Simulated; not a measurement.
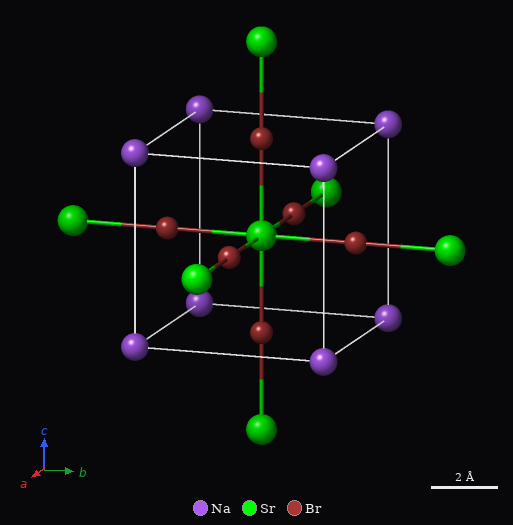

Ball-and-stick drawing of the structure, looking slightly off an axis. Atoms at the boundary of the conventional unit cell (the box) are drawn once for each face, edge or corner they touch. The first bonded neighbours in the surrounding cells are also shown.

NaSrBr$_{3}$, cubic perovskite, space group Pm-3m (No. 221), a = 6.076 Å, b = 6.076 Å, c = 6.076 Å, α = 90.00°, β = 90.00°, γ = 90.00°. Starting structure: a structure type filled with these elements by a generator (whether the compound takes this form wasn't checked). The cell was then strained or its atoms displaced on purpose. It was run through an electronic-structure code as a DFT input.

This one geometry was computed with an electronic-structure code (DFT, plane waves, PAW) at three levels of theory: r2SCAN, PBE and HSE06. It was relaxed with r2SCAN and then strained.

How does the band gap change with the level of theory?

Answer. PBE: a gap of 2.93 eV, indirect; r2SCAN: a gap of 3.68 eV, indirect; HSE06: a gap of 4.04 eV, indirect.

Collect the results in a table.

Answer.
| level | cutoff (eV) | k-mesh of the run's cell | gap (eV) | pressure (GPa) |
| --- | --- | --- | --- | --- |
| r2SCAN | 500 | 4×4×4 | 3.68 | -1.2 |
| PBE | 420 | 4×4×4 | 2.93 | -0.8 |
| HSE06 | 420 | 4×4×4 | 4.04 | -1.0 |

Gaps are taken on the k-mesh, the band path or extra points of each run.

Wall times with 5 atoms in the input: PBE single point, 2 s; r2SCAN single point, 4.7 s; HSE06 single point, 94 s. They ran on 4 threads of Arm Neoverse V1. Launch command: `dft run input.yaml --threads 4 --pin off --max-ram 4608MiB --backend cpu --events-out ev --progress --plain --runs-dir out`. The times give a sense of scale, and aren't a controlled comparison. The hosts were shared with other jobs. The program was a development build.
